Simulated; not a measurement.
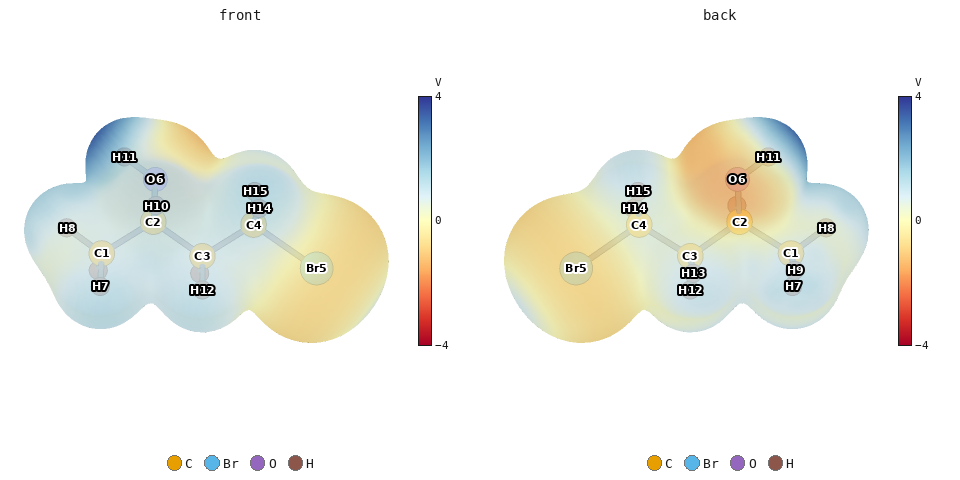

Figure 1: C4H9BrO. The electrostatic potential painted on the density surface at 0.004 e/bohr³, seen from the front and from behind; red is negative and blue positive.

Geometry: PBE-D3(BJ)/def2-SVP.

The calculation used isolated molecule in a Gaussian basis; Kohn-Sham density functional theory, functional PBE0.

Input

```
crystal:
  periodic: [false, false, false]
  atoms:
    - {symbol: C, position_ang: [1.183261, -0.486035, -0.539208]}
    - {symbol: C, position_ang: [-0.038960, -0.160769, 0.319172]}
    - {symbol: C, position_ang: [-1.048441, 0.715576, -0.430564]}
    - {symbol: C, position_ang: [-2.260573, 1.041470, 0.426419]}
    - {symbol: Br, position_ang: [-3.574883, 2.133800, -0.546463]}
    - {symbol: O, position_ang: [-0.734573, -1.343310, 0.708220]}
    - {symbol: H, position_ang: [1.721419, 0.433841, -0.845763]}
    - {symbol: H, position_ang: [1.901528, -1.120910, 0.021027]}
    - {symbol: H, position_ang: [0.875550, -1.036701, -1.451191]}
    - {symbol: H, position_ang: [0.302102, 0.403934, 1.225941]}
    - {symbol: H, position_ang: [-0.105812, -1.905483, 1.195595]}
    - {symbol: H, position_ang: [-0.548281, 1.649678, -0.759026]}
    - {symbol: H, position_ang: [-1.373701, 0.176806, -1.345658]}
    - {symbol: H, position_ang: [-1.989941, 1.626115, 1.326502]}
    - {symbol: H, position_ang: [-2.786114, 0.122092, 0.739218]}
basis:
  gaussian:
    orbitals: def2-SVPD
hamiltonian:
  xc: {name: PBE0}
output: {forces: true, orbitals: {seedname: orbitals}}
```

Launched as:

```sh
dft run input.yaml --threads 4 --pin off --max-ram 7830MiB --events-out events.jsonl --progress --plain --runs-dir runs
```

Q: Where is the surface potential most negative and most positive?

A: The most negative region (about −1.5 V, or −35 kcal/mol for a unit charge) lies over O6, the most positive (about +3.2 V, or +74 kcal/mol for a unit charge) over H11. Br5 shows a σ-hole: about +0.8 V, or +18 kcal/mol for a unit charge at the tip opposite its bond, against about −0.8 V, or −18 kcal/mol for a unit charge on its flanks. O6 is a likely acceptor of a hydrogen bond.

Q: How polar is the molecule by this calculation?

A: Its dipole moment is 3.67 D.

Run time: the run behind this (15 atoms in its input) took 7.2 s on 4 threads of Arm Neoverse V1. The host was shared, and the program was a development build.
